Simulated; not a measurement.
# MgAs3: which structure is lowest, part 2 of 3

2 trial structures of MgAs3 are relaxed, then compared.

DFT PBE, scalar-relativistic, plane waves, PAW.

## 6. The relaxation (candidate B)

input.yaml

```yaml
crystal:
  lattice:
    - [5.5178499435, 0.0, 0.0]
    - [0.0, 5.5178499435, 0.0]
    - [0.0, 0.0, 5.5178499435]
  atoms:
    - { symbol: Mg, position: [0.0, 0.0, 0.0] }
    - { symbol: Mg, position: [0.5, 0.5, 0.5] }
    - { symbol: As, position: [0.0, 0.5, 0.25] }
    - { symbol: As, position: [0.0, 0.5, 0.75] }
    - { symbol: As, position: [0.25, 0.0, 0.5] }
    - { symbol: As, position: [0.75, 0.0, 0.5] }
    - { symbol: As, position: [0.5, 0.75, 0.0] }
    - { symbol: As, position: [0.5, 0.25, 0.0] }
basis:
  ecutwfc: 420
kpoints:
  mp_grid: { grid: [8, 8, 8] }
hamiltonian:
  xc: pbe
scf:
  occupations: { method: gaussian, width: 0.1 }
output:
  forces: true
  stress: true
  eigenvalues: true
relax:
  adjacent_minimum: "off"
  f_tol: 0.01
  max_steps: 80
  cell: { stress_tol: 0.05 }
```

Started as:

```
> dft run input.yaml --threads 1 --pin off --max-ram 2560MiB --backend cpu --events-out ev --progress --plain --runs-dir out
```

Log:

```text
Warning: RAYON_NUM_THREADS=1 ignored (pool sized by the plan → 1); use --threads N
[... 9 set-up lines as earlier in the session ...]
Crystal: 8 atoms, lattice volume = 168.000 Å³
Basis set: ecut = 420 eV, 3287 PW (Γ), exchange–correlation on 80×80×80 points (8 copies of the dense FFT grid, shifted against one another)
Bands: 66, of which v1, the nominal top of the filled ones, is band 55 counted from 1 (54 counted from 0)
[... 1 set-up line as earlier in the session ...]
Space group: Pm-3n (ITA 223), of the structure as read, at distance tolerance 5.5e-5 Å
k-points: 35 of 512
[... 8 set-up lines as earlier in the session ...]
SCF iter   1: F=—  HF=-32982.896059 eV  |F-HF|=—  |Δ(HF+E_count)|=         —  Δρ=1.22e-3  dr2=3.74e-3  ethr=1.77e-3  ⟨swp⟩=6.3  Hψ=8193  notcnv=0  defer=3
preconditioner: auto → Kerker (q_TF=auto, 2.542 Å⁻¹)  [metal: Δε(μ)=0.004 eV  Ē_g=8.189 eV  σ=0.100 eV  W_gap=0.02  n_scr=32 (ndim 8)  ℏωp=16.7 eV  f_vac=0.000  D(μ)=5.47/eV (n_scr^D=32)]
SCF iter   2: F=—  HF=-32982.892785 eV  |F-HF|=—  |Δ(HF+E_count)|=   3.27e-3  Δρ=7.86e-4  dr2=1.62e-3  ethr=3.40e-6  ⟨swp⟩=2.1  Hψ=4630  notcnv=0  defer=4
SCF iter   3: F=—  HF=-32982.892598 eV  |F-HF|=—  |Δ(HF+E_count)|=   1.86e-4  Δρ=2.99e-4  dr2=2.61e-4  ethr=1.47e-6  ⟨swp⟩=2.0  Hψ=3778  notcnv=0  defer=4
SCF iter   4: F=—  HF=-32982.892440 eV  |F-HF|=—  |Δ(HF+E_count)|=   1.58e-4  Δρ=1.29e-4  dr2=1.65e-5  ethr=2.37e-7  ⟨swp⟩=2.0  Hψ=3838  notcnv=0  defer=4
SCF iter   5: F=—  HF=-32982.892414 eV  |F-HF|=—  |Δ(HF+E_count)|=   2.62e-5  Δρ=3.76e-5  dr2=1.92e-6  ethr=1.50e-8  ⟨swp⟩=2.0  Hψ=4118  notcnv=0  defer=4
SCF iter   6: F=—  HF=-32982.892414 eV  |F-HF|=—  |Δ(HF+E_count)|=   2.76e-7  Δρ=1.40e-5  dr2=2.67e-7  ethr=1.75e-9  ⟨swp⟩=2.0  Hψ=4111  notcnv=0  defer=4
SCF iter   7: F=-32982.892414 eV  HF=-32982.892414 eV  |F-HF|=2.04e-8  |Δ(HF+E_count)|=   3.06e-7  Δρ=4.30e-6  dr2=2.66e-8  ethr=9.09e-11  ⟨swp⟩=9.0  Hψ=10654  notcnv=0
SCF 1 converged in 7 iterations: F = -32982.892414 eV  dr2 = 2.66e-8
relax step   1: F+E_penalty+E_count = -32982.89241359 eV  Δ(F+E_penalty+E_count) = +0.000e0 eV  max|allowed force component| = 2.963e-18 eV/Å  Δτ_max = 0.0000 Å  P = -4.145 GPa  Ω = 168.000 Å³  (7 SCF iters, dr2 threshold 1.00e-7 eV, accepted)
Crystal: 8 atoms, lattice volume = 150.665 Å³
Basis set: ecut = 420 eV, 2945 PW (Γ), exchange–correlation on 80×80×80 points (8 copies of the dense FFT grid, shifted against one another)
[... 2 set-up lines as earlier in the session ...]
iter 1 solved again at ethr=1.80e-5 eV; its pass at ethr=3.10e-3 eV (dr2=1.98e-2 eV) is discarded
SCF iter   1: F=—  HF=-32983.012646 eV  |F-HF|=—  |Δ(HF+E_count)|=         —  Δρ=2.50e-3  dr2=1.97e-2  ethr=1.80e-5  ⟨swp⟩=2.0  Hψ=10677  notcnv=0
preconditioner: auto → Kerker (q_TF=auto, 2.589 Å⁻¹)  [metal: Δε(μ)=0.049 eV  Ē_g=8.739 eV  σ=0.100 eV  W_gap=0.27  n_scr=32 (ndim 8)  ℏωp=17.6 eV  f_vac=0.000  D(μ)=4.14/eV (n_scr^D=26)]
SCF iter   2: F=—  HF=-32983.006947 eV  |F-HF|=—  |Δ(HF+E_count)|=   5.70e-3  Δρ=1.66e-3  dr2=9.19e-3  ethr=1.79e-5  ⟨swp⟩=1.5  Hψ=2443  notcnv=0
SCF iter   3: F=—  HF=-32983.003643 eV  |F-HF|=—  |Δ(HF+E_count)|=   3.30e-3  Δρ=4.37e-4  dr2=6.25e-4  ethr=8.35e-6  ⟨swp⟩=2.0  Hψ=2845  notcnv=0
SCF iter   4: F=—  HF=-32983.003326 eV  |F-HF|=—  |Δ(HF+E_count)|=   3.17e-4  Δρ=1.53e-4  dr2=4.24e-5  ethr=5.68e-7  ⟨swp⟩=2.0  Hψ=4170  notcnv=0
SCF iter   5: F=—  HF=-32983.003315 eV  |F-HF|=—  |Δ(HF+E_count)|=   1.11e-5  Δρ=5.34e-5  dr2=4.07e-6  ethr=3.85e-8  ⟨swp⟩=2.0  Hψ=4235  notcnv=0
SCF iter   6: F=-32983.003312 eV  HF=-32983.003312 eV  |F-HF|=2.74e-7  |Δ(HF+E_count)|=   2.82e-6  Δρ=1.90e-5  dr2=4.94e-7  ethr=7.27e-10  ⟨swp⟩=6.7  Hψ=10151  notcnv=0
SCF 2 converged in 6 iterations: F = -32983.003312 eV  dr2 = 4.94e-7
relax step   2: F+E_penalty+E_count = -32983.00331180 eV  Δ(F+E_penalty+E_count) = -1.109e-1 eV  max|allowed force component| = 1.016e-17 eV/Å  Δτ_max = 0.0000 Å  P = +2.782 GPa  Ω = 150.665 Å³  energy of the carried Pulay correction = +2.098e-3 eV  (6 SCF iters, dr2 threshold 8.00e-7 eV, accepted)
Crystal: 8 atoms, lattice volume = 157.179 Å³
Basis set: ecut = 420 eV, 3071 PW (Γ), exchange–correlation on 80×80×80 points (8 copies of the dense FFT grid, shifted against one another)
iter 1 solved again at ethr=3.03e-6 eV; its pass at ethr=3.10e-3 eV (dr2=3.33e-3 eV) is discarded
SCF iter   1: F=—  HF=-32983.052569 eV  |F-HF|=—  |Δ(HF+E_count)|=         —  Δρ=9.99e-4  dr2=3.35e-3  ethr=3.03e-6  ⟨swp⟩=2.0  Hψ=10797  notcnv=0
preconditioner: auto → Kerker (q_TF=auto, 2.571 Å⁻¹)  [metal: Δε(μ)=0.024 eV  Ē_g=8.535 eV  σ=0.100 eV  W_gap=0.13  n_scr=32 (ndim 8)  ℏωp=17.3 eV  f_vac=0.000  D(μ)=4.69/eV (n_scr^D=26)]
SCF iter   2: F=—  HF=-32983.051654 eV  |F-HF|=—  |Δ(HF+E_count)|=   9.14e-4  Δρ=6.71e-4  dr2=1.62e-3  ethr=3.03e-6  ⟨swp⟩=1.2  Hψ=2323  notcnv=0
SCF iter   3: F=—  HF=-32983.051099 eV  |F-HF|=—  |Δ(HF+E_count)|=   5.56e-4  Δρ=1.48e-4  dr2=6.97e-5  ethr=1.48e-6  ⟨swp⟩=2.0  Hψ=3060  notcnv=0
SCF iter   4: F=—  HF=-32983.051028 eV  |F-HF|=—  |Δ(HF+E_count)|=   7.07e-5  Δρ=5.25e-5  dr2=6.91e-6  ethr=6.33e-8  ⟨swp⟩=2.7  Hψ=4336  notcnv=0
SCF iter   5: F=—  HF=-32983.051025 eV  |F-HF|=—  |Δ(HF+E_count)|=   2.83e-6  Δρ=2.59e-5  dr2=1.20e-6  ethr=6.28e-9  ⟨swp⟩=2.0  Hψ=3960  notcnv=0
SCF iter   6: F=-32983.051025 eV  HF=-32983.051025 eV  |F-HF|=1.19e-8  |Δ(HF+E_count)|=   4.88e-7  Δρ=7.15e-6  dr2=6.90e-8  ethr=7.27e-10  ⟨swp⟩=5.7  Hψ=9546  notcnv=0
SCF 3 converged in 6 iterations: F = -32983.051025 eV  dr2 = 6.90e-8
relax step   3: F+E_penalty+E_count = -32983.05102489 eV  Δ(F+E_penalty+E_count) = -4.771e-2 eV  max|allowed force component| = 1.269e-17 eV/Å  Δτ_max = 0.0000 Å  P = -0.287 GPa  Ω = 157.179 Å³  energy of the carried Pulay correction = +1.284e-3 eV  (6 SCF iters, dr2 threshold 8.00e-7 eV, accepted)
Crystal: 8 atoms, lattice volume = 156.528 Å³
iter 1 solved again at ethr=2.89e-8 eV; its pass at ethr=3.10e-3 eV (dr2=3.18e-5 eV) is discarded
SCF iter   1: F=—  HF=-32983.051763 eV  |F-HF|=—  |Δ(HF+E_count)|=         —  Δρ=9.95e-5  dr2=3.28e-5  ethr=2.89e-8  ⟨swp⟩=2.9  Hψ=9615  notcnv=0
preconditioner: auto → Kerker (q_TF=auto, 2.573 Å⁻¹)  [metal: Δε(μ)=0.021 eV  Ē_g=8.551 eV  σ=0.100 eV  W_gap=0.12  n_scr=32 (ndim 8)  ℏωp=17.3 eV  f_vac=0.000  D(μ)=4.60/eV (n_scr^D=26)]
SCF iter   2: F=—  HF=-32983.051714 eV  |F-HF|=—  |Δ(HF+E_count)|=   4.94e-5  Δρ=6.58e-5  dr2=1.51e-5  ethr=2.89e-8  ⟨swp⟩=1.8  Hψ=2391  notcnv=0
SCF iter   3: F=—  HF=-32983.051709 eV  |F-HF|=—  |Δ(HF+E_count)|=   5.15e-6  Δρ=1.53e-5  dr2=8.42e-7  ethr=1.37e-8  ⟨swp⟩=2.0  Hψ=2711  notcnv=0
SCF iter   4: F=-32983.051709 eV  HF=-32983.051709 eV  |F-HF|=2.58e-8  |Δ(HF+E_count)|=   3.24e-7  Δρ=5.34e-6  dr2=5.52e-8  ethr=1.87e-10  ⟨swp⟩=5.1  Hψ=9231  notcnv=0
SCF 4 converged in 4 iterations: F = -32983.051709 eV  dr2 = 5.52e-8
relax step   4: F+E_penalty+E_count = -32983.05170854 eV  Δ(F+E_penalty+E_count) = -6.836e-4 eV  max|allowed force component| = 1.193e-17 eV/Å  Δτ_max = 0.0000 Å  P = -0.009 GPa  Ω = 156.528 Å³  energy of the carried Pulay correction = +1.364e-3 eV  (4 SCF iters, dr2 threshold 2.06e-7 eV, accepted)
[... 1 set-up line as earlier in the session ...]
iter 1 solved again at ethr=2.86e-9 eV; its pass at ethr=3.10e-3 eV (dr2=3.14e-6 eV) is discarded
SCF iter   1: F=—  HF=-32983.050484 eV  |F-HF|=—  |Δ(HF+E_count)|=         —  Δρ=3.61e-5  dr2=5.71e-7  ethr=2.86e-9  ⟨swp⟩=4.1  Hψ=15936  notcnv=0
preconditioner: auto → Kerker (q_TF=auto, 2.573 Å⁻¹)  [metal: Δε(μ)=0.021 eV  Ē_g=8.551 eV  σ=0.100 eV  W_gap=0.12  n_scr=32 (ndim 8)  ℏωp=17.3 eV  f_vac=0.000  D(μ)=4.61/eV (n_scr^D=26)]
SCF iter   2: F=—  HF=-32983.050444 eV  |F-HF|=—  |Δ(HF+E_count)|=   4.03e-5  Δρ=2.63e-5  dr2=4.68e-7  ethr=5.19e-10  ⟨swp⟩=2.1  Hψ=4250  notcnv=0
SCF iter   3: F=—  HF=-32983.050444 eV  |F-HF|=—  |Δ(HF+E_count)|=   2.57e-7  Δρ=1.21e-5  dr2=1.12e-7  ethr=4.26e-10  ⟨swp⟩=2.1  Hψ=2786  notcnv=0
SCF iter   4: F=—  HF=-32983.050444 eV  |F-HF|=—  |Δ(HF+E_count)|=   3.67e-9  Δρ=1.54e-6  dr2=3.50e-9  ethr=1.02e-10  ⟨swp⟩=2.3  Hψ=3712  notcnv=0
SCF iter   5: F=—  HF=-32983.050444 eV  |F-HF|=—  |Δ(HF+E_count)|=  2.26e-10  Δρ=3.01e-7  dr2=2.15e-10  ethr=3.18e-12  ⟨swp⟩=2.0  Hψ=3980  notcnv=0
SCF iter   6: F=-32983.050444 eV  HF=-32983.050444 eV  |F-HF|=3.64e-11  |Δ(HF+E_count)|=  7.28e-11  Δρ=1.22e-7  dr2=4.78e-11  ethr=1.00e-12  ⟨swp⟩=4.1  Hψ=8307  notcnv=0
SCF 5 converged in 6 iterations: F = -32983.050444 eV  dr2 = 4.78e-11
relax step   5: F+E_penalty+E_count = -32983.05044441 eV  Δ(F+E_penalty+E_count) = +1.264e-3 eV  max|allowed force component| = 1.156e-17 eV/Å  Δτ_max = 0.0000 Å  P = -0.011 GPa  Ω = 156.528 Å³  stress off target by 1.09e-2 GPa  SCF on the basis re-selected at this cell (its energy is not comparable with the rows above)  (6 SCF iters)
basis re-selected at this cell: Δ(F+E_penalty+E_count) = +1.264e-3 eV, ΔP = -0.002 GPa vs the last step (what re-selecting the basis moved, of the pressure what is left beyond the Pulay correction that the steps carried, after the strain that the cell walked since its last selection, with what the two solves' SCF thresholds leave and, on support functions, any second-order correction that the steps lacked; it is no measure of the basis error at this ecutwfc). This SCF's stress stands 1.09e-2 GPa from its target on what of the cell is left free (relax.cell.stress_tol is 5.00e-2 GPa) and its largest allowed force component is 1.16e-17 eV/Å (relax.f_tol is 1.00e-2 eV/Å): within both
SCF converged after 6 iterations
Free energy (F): -32983.050444 eV
Harris-Foulkes:  -32983.050444 eV  (|F-HF|=3.64e-11)
Internal energy: -32983.027413 eV  (E = F + TS)
E sigma→0 (E₀):  -32983.038929 eV
Entropy (-TS):   -0.023031 eV (-2.879 meV/atom)
Fermi energy:    10.649894 eV
--- Per-component energies (eV) ---
  E_band       = -1995.904129
  E_kinetic    = 764.910035
  E_local      = -12271.399766  (includes V_loc(G=0)·N_el)
  E_nonlocal   = -3835.663532
  E_hartree    = 6276.420082
  E_xc         = -533.565265
  E_vxc        = -550.365397  (∫ρ·V_xc dr)
  E_paw        = -11590.757746  (= ΣΔE_a)
  E_vpaw       = 1343.774677  (= ΣTr[D̂ρ^β])
  E_aug_tail   = 0.000037  (compensation charges beyond the density's cutoff)
  E_ewald      = -11792.971258
  E_smearing   = -0.023031  (= −TS)
  E_closure    = 0.000000  (closes the sum)
  Σ components = -32983.050444   (vs F -32983.050444, Δ=0.00e0)
--- Forces (eV/Å), atoms counted from 1 ---
  atom   1  Mg    -0.00000000    -0.00000000     0.00000000
  atom   2  Mg     0.00000000     0.00000000    -0.00000000
  atom   3  As     0.00000000    -0.00000000     0.00000000
  atom   4  As    -0.00000000     0.00000000    -0.00000000
  atom   5  As    -0.00000000    -0.00000000    -0.00000000
  atom   6  As     0.00000000     0.00000000     0.00000000
  atom   7  As     0.00000000    -0.00000000    -0.00000000
  atom   8  As    -0.00000000     0.00000000     0.00000000
  max |Σ_I F_I| component: 4.63e-18 eV/Å
--- Stress (GPa, compression-positive) ---
       -0.010873      -0.000000       0.000000
       -0.000000      -0.010873       0.000000
        0.000000       0.000000      -0.010873
  P = ⅓ Tr σ = -0.0109 GPa (-0.109 kbar)
--- Band table (eV; the first three rows and the last of 35) ---
  k-point 0: bands = ["-65.6923", "-65.6923", "-32.4468", "-32.4468", "-32.4468", "-32.4466", "-32.4466", "-32.4466", "-25.2993", "-25.2970", "-25.2970", "-25.2596", "-25.2596", "-25.2596", "-25.2502", "-25.2502", "-25.2502", "-25.2290", "-25.2273", "-25.2273", "-25.2273", "-25.2273", "-25.2273", "-25.2250", "-25.2231", "-25.2231", "-25.2231", "-25.2227", "-25.2227", "-25.2227", "-25.2192", "-25.2192", "-25.2192", "-25.2145", "-25.2145", "-25.1993", "-25.1993", "-25.1993", "-3.3075", "-0.6173", "-0.6173", "1.6543", "1.6543", "1.6543", "5.5900", "5.7254", "5.7254", "6.2567", "6.2567", "6.2567", "9.0314", "9.0314", "9.0314", "9.7332", "9.7332", "9.7332", "11.8488", "11.8488", "11.8488", "12.2631", "12.9072", "15.5315", "15.5315", "15.5315", "16.4424", "16.4424"]
  k-point 1: bands = ["-65.6923", "-65.6923", "-32.4468", "-32.4468", "-32.4468", "-32.4466", "-32.4466", "-32.4466", "-25.2987", "-25.2971", "-25.2938", "-25.2593", "-25.2589", "-25.2589", "-25.2507", "-25.2497", "-25.2497", "-25.2287", "-25.2277", "-25.2277", "-25.2272", "-25.2271", "-25.2271", "-25.2249", "-25.2236", "-25.2236", "-25.2232", "-25.2228", "-25.2227", "-25.2227", "-25.2196", "-25.2195", "-25.2195", "-25.2145", "-25.2145", "-25.2031", "-25.1992", "-25.1992", "-3.2398", "-0.7930", "-0.5535", "1.5376", "1.6769", "1.6769", "5.2876", "5.6862", "5.9437", "6.1647", "6.1647", "6.9159", "8.7316", "8.7316", "9.1006", "9.5054", "10.2971", "10.2971", "11.6111", "11.6111", "11.6548", "12.6609", "12.6989", "15.4715", "15.9231", "15.9231", "15.9969", "16.4752"]
  k-point 2: bands = ["-65.6923", "-65.6923", "-32.4468", "-32.4467", "-32.4467", "-32.4467", "-32.4466", "-32.4466", "-25.2984", "-25.2973", "-25.2834", "-25.2585", "-25.2575", "-25.2575", "-25.2519", "-25.2478", "-25.2478", "-25.2296", "-25.2296", "-25.2278", "-25.2270", "-25.2269", "-25.2268", "-25.2247", "-25.2245", "-25.2245", "-25.2236", "-25.2231", "-25.2230", "-25.2230", "-25.2208", "-25.2200", "-25.2200", "-25.2144", "-25.2143", "-25.2137", "-25.1991", "-25.1991", "-3.0389", "-1.2284", "-0.3649", "1.2200", "1.7338", "1.7338", "4.9959", "5.5614", "5.9354", "5.9354", "6.7783", "7.9109", "8.5201", "8.5201", "9.1274", "9.3062", "10.9350", "10.9350", "11.1854", "11.4125", "11.4125", "12.3161", "13.4195", "13.9420", "16.3329", "16.5597", "16.5597", "16.8431"]
  k-point 34: bands = ["-65.6923", "-65.6923", "-32.4467", "-32.4467", "-32.4467", "-32.4467", "-32.4467", "-32.4467", "-25.2490", "-25.2490", "-25.2490", "-25.2490", "-25.2490", "-25.2490", "-25.2408", "-25.2408", "-25.2408", "-25.2408", "-25.2403", "-25.2403", "-25.2403", "-25.2403", "-25.2403", "-25.2403", "-25.2362", "-25.2362", "-25.2249", "-25.2249", "-25.2249", "-25.2249", "-25.2249", "-25.2249", "-25.2191", "-25.2191", "-25.2191", "-25.2191", "-25.2191", "-25.2191", "-0.5452", "-0.5452", "-0.5452", "-0.5452", "-0.5452", "-0.5452", "4.6664", "4.6664", "9.3799", "9.3799", "9.3799", "9.3799", "9.3799", "9.3799", "10.9407", "10.9407", "10.9407", "10.9407", "10.9407", "10.9407", "11.0529", "11.0529", "11.0529", "11.0529", "15.6207", "15.6207", "15.6207", "15.6207"]
--- Relaxed structure (4 steps of the walk, 4 accepted, 1 SCFs on fresh bases) ---
  F+E_penalty+E_count = -32983.05044441 eV   max|allowed force component| = 1.156e-17 eV/Å   (the final SCF, on the basis selected at the relaxed cell)
  cell:  # Å, volume = 156.5279 Å³
    - [5.389278132381724, -2.246918268451775e-34, -2.182720603638867e-33]
    - [-2.246918268451775e-34, 5.389278132381724, -3.851859888774472e-34]
    - [-1.6691392851356043e-33, -3.851859888774472e-34, 5.389278132381724]
  atoms:
    - { symbol: Mg, position: [1.8941922930513163e-34, -2.8756864671522546e-35, -1.297524277158386e-35] }
    - { symbol: Mg, position: [0.5, 0.5, 0.5] }
    - { symbol: As, position: [-1.1098831787584673e-34, 0.5, 0.25] }
    - { symbol: As, position: [-6.735878000992548e-35, 0.5, 0.7499999999999999] }
    - { symbol: As, position: [0.25, 1.9962785945422802e-35, 0.5] }
    - { symbol: As, position: [0.7499999999999999, -2.579141951969824e-36, 0.5] }
    - { symbol: As, position: [0.5, 0.7499999999999999, -7.067076185573738e-36] }
    - { symbol: As, position: [0.5, 0.25, -8.521394114437748e-36] }
```

Run time: 2.4 min. Hardware: 1 thread of Arm Neoverse V1, shared host; peak memory 0.58 GiB.

Relaxation path:

| step | E - E(step 1) (eV/cell) | largest force component (eV/Å) | pressure (GPa) | volume (Å³) |
| --- | --- | --- | --- | --- |
| 1 | 0.0000 | 0.0000 | -4.14 | 168.00 |
| 2 | -0.1109 | 0.0000 | 2.78 | 150.67 |
| 3 | -0.1586 | 0.0000 | -0.29 | 157.18 |
| 4 | -0.1593 | 0.0000 | -0.01 | 156.53 |
| 5 | -0.1580 | 0.0000 | -0.01 | 156.53 |

Step 1 is the start. Step 5 repeats the geometry before it on a plane-wave basis chosen anew for that cell, so its energy need not be comparable with the rows above.

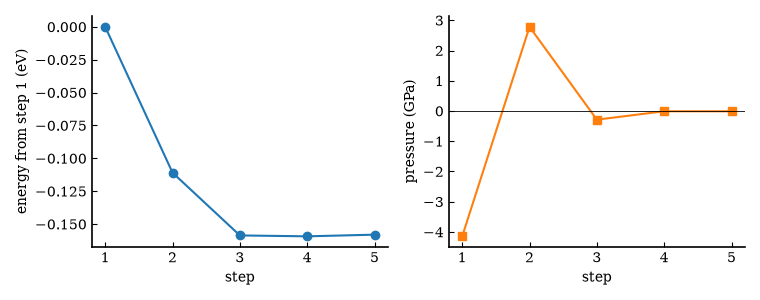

Energy and pressure along the relaxation.

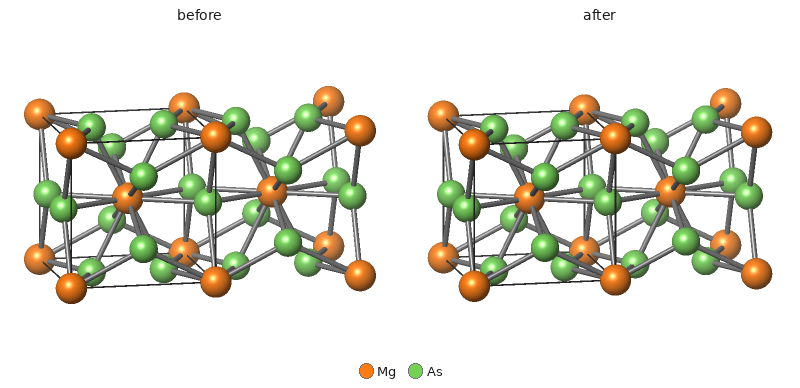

Before and after, at one scale.

|  | before | after | change |
| --- | --- | --- | --- |
| a (Å) | 5.518 | 5.389 | -2.3 % |
| b (Å) | 5.518 | 5.389 | -2.3 % |
| c (Å) | 5.518 | 5.389 | -2.3 % |
| volume (Å³/atom) | 21.00 | 19.57 | -6.8 % |
| shortest distance (Å) | 2.759 | 2.695 | -2.3 % |
| space group (0.01 Å) | Pm-3n | Pm-3n | same |

The run keeps the 48 symmetry operations of the start, so it could not have lowered the symmetry.

## 7. Second relaxation (candidate B)

Changes to input.yaml since step 6:

```diff
@@ -2,5 +2,5 @@
   lattice:
-    - [5.5178499435, 0.0, 0.0]
-    - [0.0, 5.5178499435, 0.0]
-    - [0.0, 0.0, 5.5178499435]
+    - [5.3892781324, 0.0, 0.0]
+    - [0.0, 5.3892781324, 0.0]
+    - [0.0, 0.0, 5.3892781324]
   atoms:
```

Started as:

```
> dft run input.yaml --threads 1 --pin off --max-ram 2560MiB --backend cpu --events-out ev --progress --plain --runs-dir out
```

Log (excerpt; [...] marks lines left out):

```text
Warning: RAYON_NUM_THREADS=1 ignored (pool sized by the plan → 1); use --threads N
[...]
[... 4 set-up lines as earlier in the session ...]
[...]
Crystal: 8 atoms, lattice volume = 156.528 Å³
[...]
  cell:  # Å, volume = 156.5279 Å³
    - [5.3892781324, 0.0, 0.0]
    - [0.0, 5.3892781324, 0.0]
    - [0.0, 0.0, 5.3892781324]
  atoms:
    - { symbol: Mg, position: [0.0, 0.0, 0.0] }
    - { symbol: Mg, position: [0.5, 0.5, 0.5] }
    - { symbol: As, position: [0.0, 0.5, 0.25] }
    - { symbol: As, position: [0.0, 0.5, 0.75] }
    - { symbol: As, position: [0.25, 0.0, 0.5] }
    - { symbol: As, position: [0.75, 0.0, 0.5] }
    - { symbol: As, position: [0.5, 0.75, 0.0] }
    - { symbol: As, position: [0.5, 0.25, 0.0] }
```

Run time: 55 s. Hardware: 1 thread of Arm Neoverse V1, shared host; peak memory 0.55 GiB.

Relaxation path:

| step | E - E(step 1) (eV/cell) | largest force component (eV/Å) | pressure (GPa) | volume (Å³) |
| --- | --- | --- | --- | --- |
| 1 | 0.0000 | 0.0000 | -0.01 | 156.53 |
| 2 | 0.0000 | 0.0000 | -0.01 | 156.53 |

Step 1 is the start. Step 2 repeats the geometry before it on a plane-wave basis chosen anew for that cell, so its energy need not be comparable with the rows above.

|  | before | after | change |
| --- | --- | --- | --- |
| a (Å) | 5.389 | 5.389 | 0.0 % |
| b (Å) | 5.389 | 5.389 | 0.0 % |
| c (Å) | 5.389 | 5.389 | 0.0 % |
| volume (Å³/atom) | 19.57 | 19.57 | 0.0 % |
| shortest distance (Å) | 2.695 | 2.695 | 0.0 % |
| space group (0.01 Å) | Pm-3n | Pm-3n | same |

Forces and stress were held to the start's 48 operations: a distortion of lower symmetry was not tested.

(Part 2 of 3 ends here.)
